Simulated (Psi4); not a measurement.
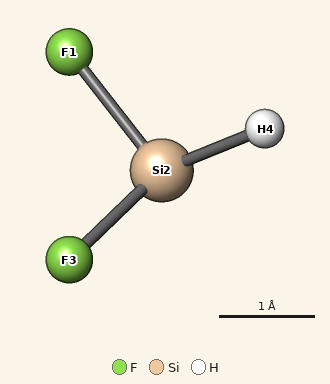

Fig. 1: The structure (ball-and-stick view, seen at a tilt; atoms are numbered from 1 in the order of the input). Bond lengths as drawn: F–Si 1.61 Å and H–Si 1.44 Å.

# SiHF2: property calculation

SiHF2, multiplicity 2, computed with VSXC/3ZaPa-NR, UKS, DKH2 (Psi4 1.11).

The geometry comes from this level: GFN2-xTB.

Input (f2hsi.inp):
```
memory 1.6 GB

molecule mol {
  0 2
  F
  Si 1 R2
  F 2 R3 1 A3
  H 2 R4 1 A4 3 D4

  R2 = 1.605842
  R3 = 1.605884
  A3 = 100.37097
  R4 = 1.439423
  A4 = 108.6515
  D4 = -113.88312
  symmetry c1
}

set {
  reference    uks
  scf_type     pk
  relativistic dkh
  dkh_order    2
}

e_tot, wfn = energy('vsxc/3ZaPa-NR', return_wfn=True)
oeprop(wfn, 'MULTIPOLE(3)', 'QUADRUPOLE', 'MULLIKEN_CHARGES')
```

Hardware: 1 thread of Intel Xeon (Sapphire Rapids), 64 GiB of memory available, shared host.

Command:
```bash
psi4 f2hsi.inp f2hsi.out -n 1
```

What the program printed:
```
Psi4 1.11 release

Relativistic analytic gradients are not implemented yet, re-routing to finite differences.

   => Loading Basis Set <=

    Name: 3ZAPA-NR
    Role: ORBITAL
    Keyword: BASIS

         ---------------------------------------------------------
                                   SCF
                              UKS Reference
                        1 Threads,   1525 MiB Core
         ---------------------------------------------------------

  ==> Geometry <==

    Molecular point group: c1
    Full point group: C1

    Geometry (in Angstrom), charge = 0, multiplicity = 2:

       Center              X                  Y                   Z               Mass
    ------------   -----------------  -----------------  -----------------  -----------------
         F            0.018763442504     0.439737462012    -1.239290470038    18.998403162730
         SI           0.018763442504     0.439737462012     0.366551529962    27.976926534650
         F            0.018763442504    -1.139910902800     0.655644015168    18.998403162730
         H           -1.228282989316     0.991912892304     0.826894949592     1.007825032230

  Running in c1 symmetry.

  Rotational constants: A =      0.83100  B =      0.28473  C =      0.21977 [cm^-1]
  Rotational constants: A =  24912.68256  B =   8536.13623  C =   6588.44379 [MHz]
  Nuclear repulsion =  109.410137999178176

  Charge       = 0
  Multiplicity = 2
  Electrons    = 33
  Nalpha       = 17
  Nbeta        = 16

  ==> Algorithm <==

  SCF Algorithm Type is PK.
  DIIS enabled.
  MOM disabled.
  Fractional occupation disabled.
  Guess Type is SAD.
  Energy threshold   = 1.00e-06
  Density threshold  = 1.00e-06
  Integral threshold = 1.00e-12

  ==> Primary Basis <==

  Basis Set: 3ZAPA-NR
    Blend: 3ZAPA-NR
    Number of shells: 50
    Number of basis functions: 144
    Number of Cartesian functions: 164
    Spherical Harmonics?: true
    Max angular momentum: 3

  ==> DFT Potential <==

   => LibXC <=

    Version 7.1.2

   => Composite Functional: VSXC <=

    VSXC Meta-GGA XC Functional

    Deriv               =              1
    GGA                 =           TRUE
    Meta                =           TRUE

    Exchange Hybrid     =          FALSE
    MP2 Hybrid          =          FALSE

   => Exchange Functionals <=

    1.0000   XC_MGGA_X_GVT4

   => Correlation Functionals <=

    1.0000   XC_MGGA_C_VSXC

   => LibXC Density Thresholds  <==

    XC_MGGA_C_VSXC:  1.00E-15
    XC_MGGA_X_GVT4:  1.00E-15

   => Molecular Quadrature <=

    Radial Scheme          =       TREUTLER
    Pruning Scheme         =           NONE
    Nuclear Scheme         =       TREUTLER

    Blocking Scheme        =         OCTREE
    BS radius alpha        =              1
    Pruning alpha          =              1
    Radial Points          =             75
    Spherical Points       =            302
    Total Points           =          88612
    Total Blocks           =            714
    Max Points             =            256
    Max Functions          =            144
    Weights Tolerance      =       1.00E-15

   => Loading Basis Set <=

    Name: (3ZAPA-NR AUX)
    Role: DECON
    Keyword: BASIS_RELATIVISTIC

  ==> Integral Setup <==

  Using in-core PK algorithm.
   Calculation information:
      Number of atoms:                   4
      Number of AO shells:              50
      Number of primitives:            129
      Number of atomic orbitals:       164
      Number of basis functions:       144

      Integral cutoff                 1.00e-12
      Number of threads:                 1

  Performing in-core PK
  Using 109004040 doubles for integral storage.
  We computed 798989 shell quartets total.
  Whereas there are 813450 unique shell quartets.

  ==> DiskJK: Disk-Based J/K Matrices <==

    J tasked:                  Yes
    K tasked:                   No
    wK tasked:                  No
    Memory [MiB]:             1029
    Schwarz Cutoff:          1E-12

  Cached 12.6% of DFT collocation blocks in 0.101 [GiB].

    Computing 2-order Douglas-Kroll-Hess integrals.
    Adding Douglas-Kroll-Hess corrections to the potential integrals.
  Minimum eigenvalue in the overlap matrix is 1.6052456403E-04.
  Reciprocal condition number of the overlap matrix is 2.0238114641E-05.
    Using symmetric orthogonalization.

  ==> Pre-Iterations <==

  SCF Guess: Superposition of Atomic Densities via on-the-fly atomic UHF (no occupation information).

   -------------------------
    Irrep   Nso     Nmo
   -------------------------
     A        144     144
   -------------------------
    Total     144     144
   -------------------------

  ==> Iterations <==

                        Total Energy        Delta E     RMS |[F,P]|

   @UKS iter SAD:  -490.35967042807829   -4.90360e+02   0.00000e+00
   @UKS iter   1:  -490.67761427319908   -3.17944e-01   4.69833e-03 DIIS/ADIIS
   @UKS iter   2:  -490.16677181588602    5.10842e-01   9.81707e-03 DIIS/ADIIS
   @UKS iter   3:  -490.81096033995311   -6.44189e-01   7.90228e-04 DIIS/ADIIS
   @UKS iter   4:  -490.81723641125745   -6.27607e-03   1.59066e-04 DIIS/ADIIS
   @UKS iter   5:  -490.81743852425296   -2.02113e-04   4.32695e-05 DIIS
   @UKS iter   6:  -490.81745507314230   -1.65489e-05   1.07470e-05 DIIS
   @UKS iter   7:  -490.81745636375126   -1.29061e-06   3.17138e-06 DIIS
   @UKS iter   8:  -490.81745650946169   -1.45710e-07   9.21991e-07 DIIS
  Energy and wave function converged.

  ==> Post-Iterations <==

   Electrons on quadrature grid:
      Nalpha   =   17.0000002705 ; deviation = 2.705e-07
      Nbeta    =   16.0000003975 ; deviation = 3.975e-07
      Ntotal   =   33.0000006681 ; deviation = 6.681e-07

   @Spin Contamination Metric:   1.024061423E-03
   @S^2 Expected:                7.500000000E-01
   @S^2 Observed:                7.510240614E-01
   @S   Expected:                5.000000000E-01
   @S   Observed:                5.000000000E-01

    Orbital Energies [Eh]
    ---------------------

    Alpha Occupied:

       1A    -65.910828     2A    -24.401490     3A    -24.401421
       4A     -5.250938     5A     -3.621812     6A     -3.621748
       7A     -3.618619     8A     -1.146844     9A     -1.128390
      10A     -0.526237    11A     -0.453625    12A     -0.441397
      13A     -0.425382    14A     -0.394126    15A     -0.379358
      16A     -0.377255    17A     -0.218476

    Alpha Virtual:

      18A     -0.042761    19A     -0.021239    20A      0.000098
      21A      0.028389    22A      0.052487    23A      0.059177
      24A      0.068853    25A      0.093969    26A      0.096846
      27A      0.110109    28A      0.128962    29A      0.135011
      30A      0.191721    31A      0.213202    32A      0.220346
      33A      0.223225    34A      0.238581    35A      0.242788
      36A      0.246814    37A      0.248593    38A      0.274680
      39A      0.303191    40A      0.337835    41A      0.346927
      42A      0.355539    43A      0.379970    44A      0.422203
      45A      0.430596    46A      0.466544    47A      0.546832
      48A      0.566840    49A      0.579126    50A      0.618150
      51A      0.656154    52A      0.735515    53A      0.741614
      54A      0.759632    55A      0.776253    56A      0.824958
      57A      0.825780    58A      0.876362    59A      0.897332
      60A      0.929109    61A      0.936389    62A      0.948085
      63A      0.975562    64A      1.022633    65A      1.055372
      66A      1.066167    67A      1.102105    68A      1.116522
      69A      1.127228    70A      1.130732    71A      1.222365
      72A      1.265948    73A      1.281651    74A      1.427285
      75A      1.467132    76A      1.473821    77A      1.502903
      78A      1.512189    79A      1.572366    80A      1.615027
      81A      1.625937    82A      1.655137    83A      1.721967
      84A      1.758891    85A      1.802763    86A      2.174357
      87A      2.377902    88A      2.496436    89A      2.508541
      90A      2.535439    91A      2.545044    92A      2.552838
      93A      2.610149    94A      2.647095    95A      2.649151
      96A      2.758497    97A      2.886949    98A      3.051331
      99A      3.200305   100A      3.289116   101A      3.486063
     102A      3.512808   103A      3.865112   104A      3.986123
     105A      4.110262   106A      4.119154   107A      4.364935
     108A      4.387648   109A      4.598939   110A      4.643833
     111A      4.740814   112A      4.879627   113A      4.884696
     114A      4.909070   115A      4.922449   116A      5.353023
     117A      5.677119   118A      5.746048   119A      7.018413
     120A      7.032833   121A      7.033629   122A      7.038385
     123A      7.041106   124A      7.056876   125A      7.063640
     126A      7.103219   127A      7.202653   128A      7.233904
     129A      7.250892   130A      7.277846   131A      7.384523
     132A      7.413078   133A      8.927501   134A      8.945373
     135A      8.952278   136A      8.953913   137A      9.015203
     138A      9.055478   139A      9.067989   140A      9.165265
     141A      9.237157   142A      9.312914   143A     12.900861
     144A     13.100906

    Beta Occupied:

       1A    -65.907994     2A    -24.399109     3A    -24.399041
       4A     -5.248340     5A     -3.619765     6A     -3.617206
       7A     -3.615944     8A     -1.141776     9A     -1.123143
      10A     -0.516961    11A     -0.448868    12A     -0.434053
      13A     -0.416636    14A     -0.386995    15A     -0.374100
      16A     -0.367357

    Beta Virtual:

      17A     -0.170293    18A     -0.029010    19A     -0.005157
      20A      0.014409    21A      0.053499    22A      0.064391
      23A      0.064792    24A      0.083622    25A      0.099197
      26A      0.118645    27A      0.139013    28A      0.139777
      29A      0.149037    30A      0.204452    31A      0.230664
      32A      0.231365    33A      0.243322    34A      0.245878
      35A      0.251016    36A      0.251345    37A      0.254352
      38A      0.303266    39A      0.309455    40A      0.353058
      41A      0.363672    42A      0.371461    43A      0.397158
      44A      0.429455    45A      0.462553    46A      0.466424
      47A      0.556969    48A      0.574387    49A      0.587227
      50A      0.623860    51A      0.664978    52A      0.738770
      53A      0.753132    54A      0.774568    55A      0.776265
      56A      0.828221    57A      0.836548    58A      0.881197
      59A      0.901752    60A      0.929142    61A      0.950261
      62A      0.951510    63A      0.980327    64A      1.043427
      65A      1.058661    66A      1.077172    67A      1.113009
      68A      1.129013    69A      1.135577    70A      1.145495
      71A      1.228053    72A      1.283785    73A      1.307117
      74A      1.431910    75A      1.465909    76A      1.486745
      77A      1.517515    78A      1.537218    79A      1.585168
      80A      1.617330    81A      1.632907    82A      1.671895
      83A      1.734494    84A      1.756404    85A      1.807326
      86A      2.174292    87A      2.380728    88A      2.491357
      89A      2.504859    90A      2.537646    91A      2.548639
      92A      2.554516    93A      2.614830    94A      2.652704
      95A      2.652893    96A      2.760305    97A      2.890696
      98A      3.055118    99A      3.196409   100A      3.294040
     101A      3.454330   102A      3.473006   103A      3.845584
     104A      3.987257   105A      4.100850   106A      4.105601
     107A      4.369426   108A      4.398070   109A      4.598151
     110A      4.639198   111A      4.729455   112A      4.887960
     113A      4.893730   114A      4.913260   115A      4.925348
     116A      5.354149   117A      5.675796   118A      5.748914
     119A      7.025118   120A      7.038658   121A      7.040575
     122A      7.043653   123A      7.047878   124A      7.062229
     125A      7.067952   126A      7.109557   127A      7.208356
     128A      7.240866   129A      7.258460   130A      7.282963
     131A      7.389396   132A      7.418381   133A      8.935394
     134A      8.953397   135A      8.959809   136A      8.962629
     137A      9.021565   138A      9.064332   139A      9.077274
     140A      9.169817   141A      9.244154   142A      9.319582
     143A     12.905794   144A     13.105881

    Final Occupation by Irrep:
              A
    DOCC [    16 ]
    SOCC [     1 ]
    NA   [    17 ]
    NB   [    16 ]

  @UKS Final Energy:  -490.81745650946169

   => Energetics <=

    Nuclear Repulsion Energy =            109.4101379991781755
    One-Electron Energy =                -899.3710934397984147
    Two-Electron Energy =                 341.6746342216125640
    DFT Exchange-Correlation Energy =     -42.5311352904540527
    Empirical Dispersion Energy =           0.0000000000000000
    VV10 Nonlocal Energy =                  0.0000000000000000
    Total Energy =                       -490.8174565094616923

  UHF NO Occupations:
  HONO-2 :   15  A 1.9999197
  HONO-1 :   16  A 1.9996564
  HONO-0 :   17  A 1.0000000
  LUNO+0 :   18  A 0.0003436
  LUNO+1 :   19  A 0.0000803
  LUNO+2 :   20  A 0.0000505
  LUNO+3 :   21  A 0.0000111

Computation Completed

Properties will be evaluated at   0.000000,   0.000000,   0.000000 [a0]

Properties computed using the SCF density matrix

 Multipole Moments:

 ------------------------------------------------------------------------------------
     Multipole            Electronic (a.u.)      Nuclear  (a.u.)        Total (a.u.)
 ------------------------------------------------------------------------------------

 L = 1.  Multiply by 2.5417464519 to convert [e a0] to [Debye]
 Dipole X            :          1.0803597           -1.1864699           -0.1061102
 Dipole Y            :         -1.0911025            1.5999865            0.5088840
 Dipole Z            :         -0.9098356            1.3337654            0.4239299
 Magnitude           :                                                    0.6707748

 ------------------------------------------------------------------------------------

	total time  =         31 seconds =       0.52 minutes

Properties will be evaluated at   0.000000,   0.000000,   0.000000 [a0]
OEProp: No title given, name of density matrix used for the following properties is 'SCF alpha density'

 Multipole Moments:

 ------------------------------------------------------------------------------------
     Multipole            Electronic (a.u.)      Nuclear  (a.u.)        Total (a.u.)
 ------------------------------------------------------------------------------------

 L = 1.  Multiply by 2.5417464519 to convert [e a0] to [Debye]
 Dipole X            :          1.0803597           -1.1864699           -0.1061102
 Dipole Y            :         -1.0911025            1.5999865            0.5088840
 Dipole Z            :         -0.9098356            1.3337654            0.4239299
 Magnitude           :                                                    0.6707748

 L = 2.  Multiply by 1.3450342976 to convert [e a0^2] to [Debye ang]
 Quadrupole XX       :        -22.0012144            5.4278230          -16.5733915
 Quadrupole XY       :          4.1337628           -4.3605375           -0.2267747
 Quadrupole XZ       :          3.4460807           -3.6351054           -0.1890247
 Quadrupole YY       :        -78.7485738           61.1578806          -17.5906932
 Quadrupole YZ       :         31.5365965          -30.5476954            0.9889011
 Quadrupole ZZ       :        -90.2883961           72.3361501          -17.9522460
 Traceless XX        :         41.6781803          -40.8794616            0.7987188
 Traceless YY        :        -15.0691790           14.8505960           -0.2185830
 Traceless ZZ        :        -26.6090014           26.0288656           -0.5801358

 L = 3.  Multiply by 0.7117614979 to convert [e a0^3] to [Debye ang^2]
 Octupole XXX        :         14.1159720          -12.5038101            1.6121619
 Octupole XXY        :        -15.1410461           10.0983908           -5.0426553
 Octupole XXZ        :        -12.6217984            8.4183887           -4.2034098
 Octupole XYY        :          5.9999973           -6.1114010           -0.1114038
 Octupole XYZ        :          7.5466778           -7.9856004           -0.4389226
 Octupole XZZ        :          3.2385708           -3.1892547            0.0493161
 Octupole YYY        :         62.0874259          -70.1766630           -8.0892370
 Octupole YYZ        :        -54.5670892           49.3748849           -5.1922044
 Octupole YZZ        :        -26.0281004           21.4163689           -4.6117314
 Octupole ZZZ        :         84.6174449          -90.0141094           -5.3966645

 ------------------------------------------------------------------------------------

 Multipole Moments:

 ------------------------------------------------------------------------------------
     Multipole            Electronic (a.u.)      Nuclear  (a.u.)        Total (a.u.)
 ------------------------------------------------------------------------------------

 L = 1.  Multiply by 2.5417464519 to convert [e a0] to [Debye]
 Dipole X            :          1.0803597           -1.1864699           -0.1061102
 Dipole Y            :         -1.0911025            1.5999865            0.5088840
 Dipole Z            :         -0.9098356            1.3337654            0.4239299
 Magnitude           :                                                    0.6707748

 L = 2.  Multiply by 1.3450342976 to convert [e a0^2] to [Debye ang]
 Quadrupole XX       :        -22.0012144            5.4278230          -16.5733915
 Quadrupole XY       :          4.1337628           -4.3605375           -0.2267747
 Quadrupole XZ       :          3.4460807           -3.6351054           -0.1890247
 Quadrupole YY       :        -78.7485738           61.1578806          -17.5906932
 Quadrupole YZ       :         31.5365965          -30.5476954            0.9889011
 Quadrupole ZZ       :        -90.2883961           72.3361501          -17.9522460
 Traceless XX        :         41.6781803          -40.8794616            0.7987188
 Traceless YY        :        -15.0691790           14.8505960           -0.2185830
 Traceless ZZ        :        -26.6090014           26.0288656           -0.5801358

 ------------------------------------------------------------------------------------
  Mulliken Charges: (a.u.)
   Center  Symbol    Alpha    Beta     Spin     Total
       1     F     4.72231  4.68073  0.04158 -0.40304
       2    SI     6.92706  6.11347  0.81359  0.95947
       3     F     4.72236  4.68079  0.04157 -0.40314
       4     H     0.62827  0.52501  0.10326 -0.15328

   Total alpha = 17.00000, Total beta = 16.00000, Total charge = -0.00000

    Psi4 run time: 0:00:30.49
```

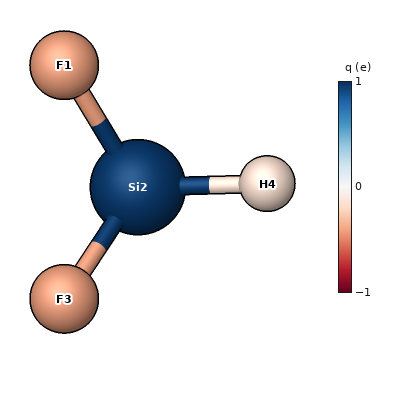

Fig. 2: Mulliken charges, as the colour of each atom (ball-and-stick view, seen on its broad side; atoms are numbered from 1 in the order of the input). By element: F −0.40, Si +0.96 and H −0.15 e.

Key numbers:

```json
{"quantity": "outcome", "value": "converged"}
{"quantity": "total energy", "value": "−490.817457 hartree"}
{"quantity": "basis functions", "value": "144"}
{"quantity": "⟨S²⟩", "value": "0.751"}
{"quantity": "dipole moment", "value": "1.70 D"}
{"quantity": "wall time", "value": "32 s"}
{"quantity": "peak memory", "value": "1.2 GiB"}
```
